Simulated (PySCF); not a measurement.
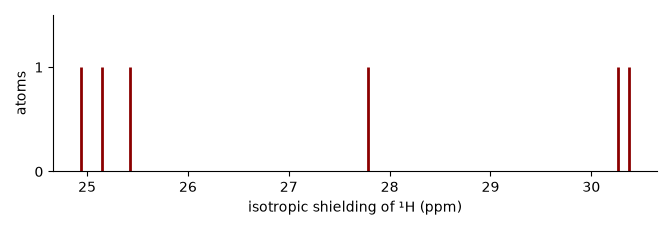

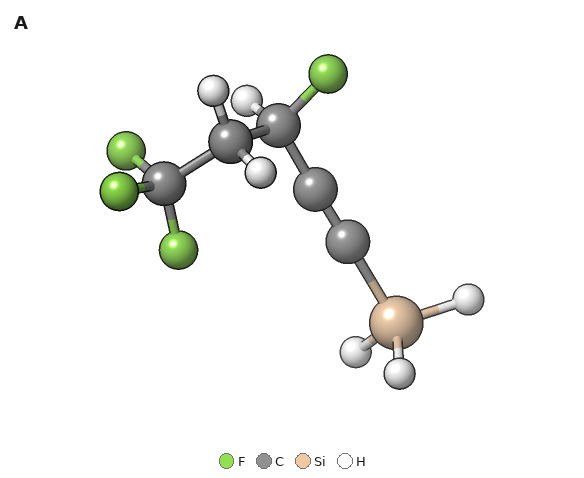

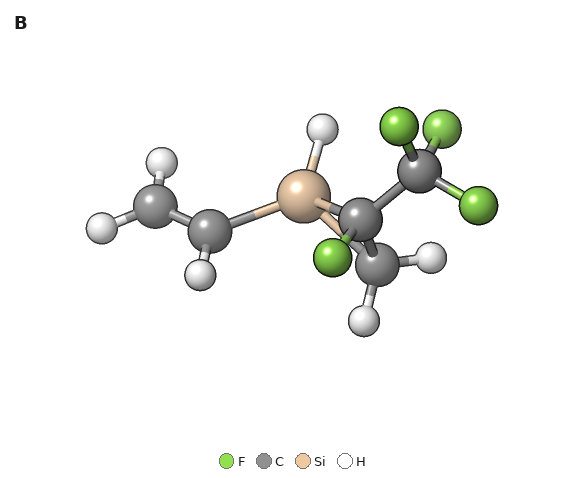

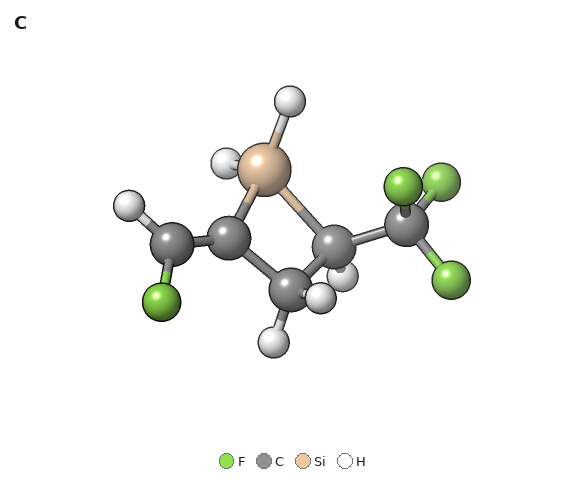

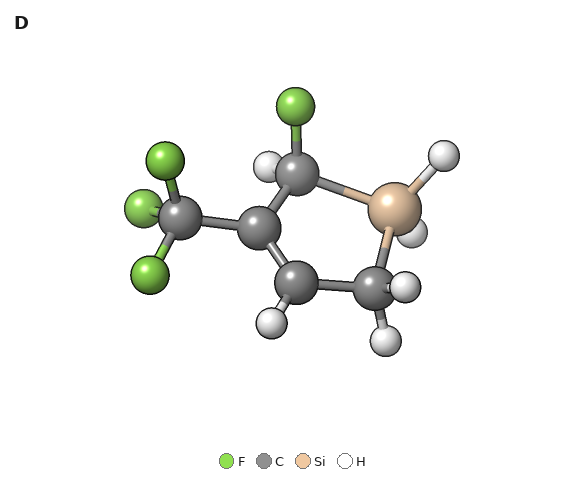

The sticks are computed shieldings of one of the molecules, for one fixed geometry (GFN2-xTB) with near-equal lines merged to their mean. Low shielding means a high chemical shift. Method: GIAO PBE0/pcSseg-1 NMR shielding, non-relativistic, gas phase (PySCF 2.14.0).

> Match the spectrum to a structure.

B, `C=C[Si@@H]1C[C@@]1(F)C(F)(F)F`. Its 6 H atoms give lines at 24.94, 25.15, 25.43, 27.79, 30.26, 30.38 ppm.

The geometry is semi-empirical. Around Si such bond lengths and angles can be off by a tenth of an ångström or more and by several degrees, and values that hang on the shape move with them.

Timing: 4 timed runs behind this (PBE0/pcSseg-1 NMR shielding; inputs of 16 atoms) needed 70 to 85 s of wall time each, on one thread of Arm Neoverse N1. The hosts were shared with other jobs.
